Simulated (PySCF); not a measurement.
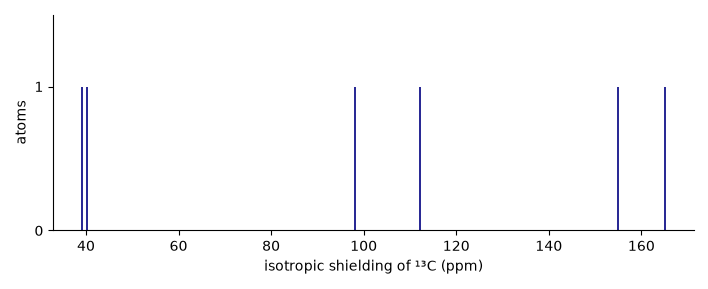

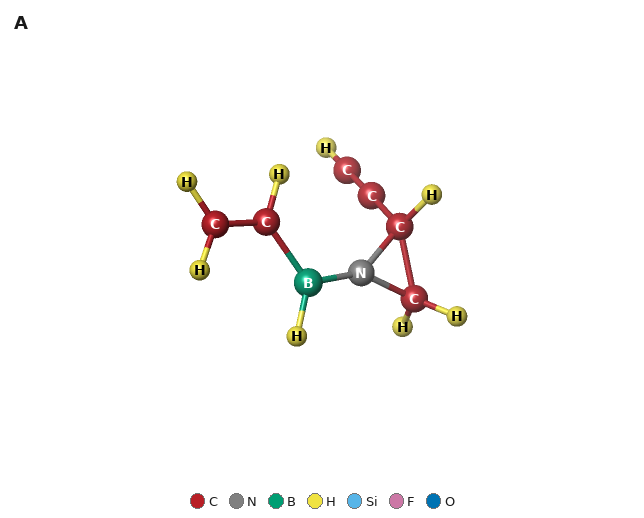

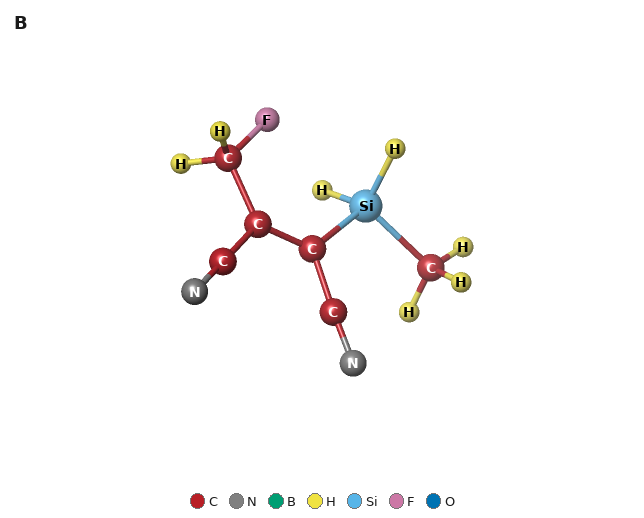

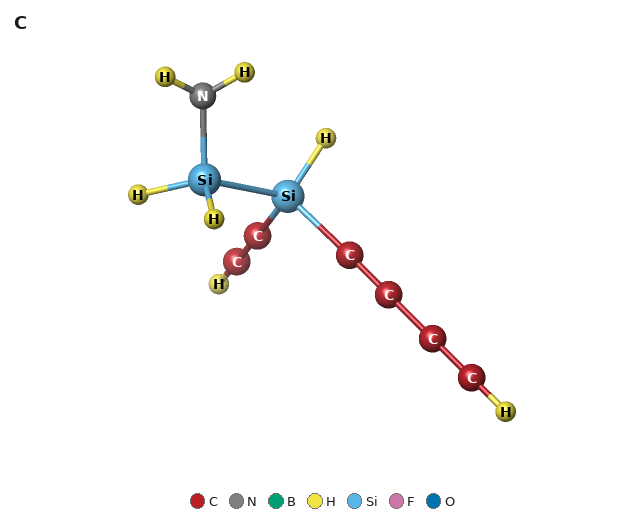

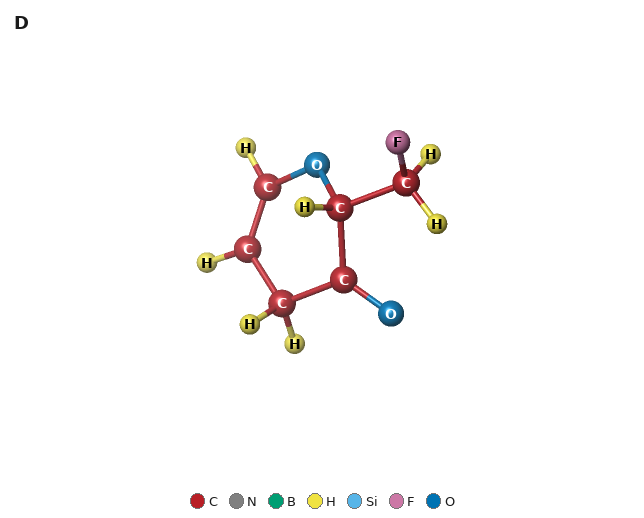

The sticks are computed shieldings of one of the molecules, for one fixed geometry (GFN2-xTB) with near-equal lines merged to their mean. Low shielding means a high chemical shift. Method: GIAO PBE0/pcSseg-1 NMR shielding, non-relativistic, gas phase (PySCF 2.14.0).

Match the spectrum to a structure.

A, `C#C[C@@H]1CN1BC=C`. Its 6 C atoms give lines at 39.2, 40.1, 98.2, 112.3, 155.0, 165.0 ppm.

The geometry is semi-empirical. Around B, Si such bond lengths and angles can be off by a tenth of an ångström or more and by several degrees, and values that hang on the shape move with them.

Time and hardware: 4 timed runs behind this (PBE0/pcSseg-1 NMR shielding; inputs of 16 to 17 atoms) took 41 to 88 s of wall time each, on one thread of Arm Neoverse N1. The hosts were shared, so the times are rough.
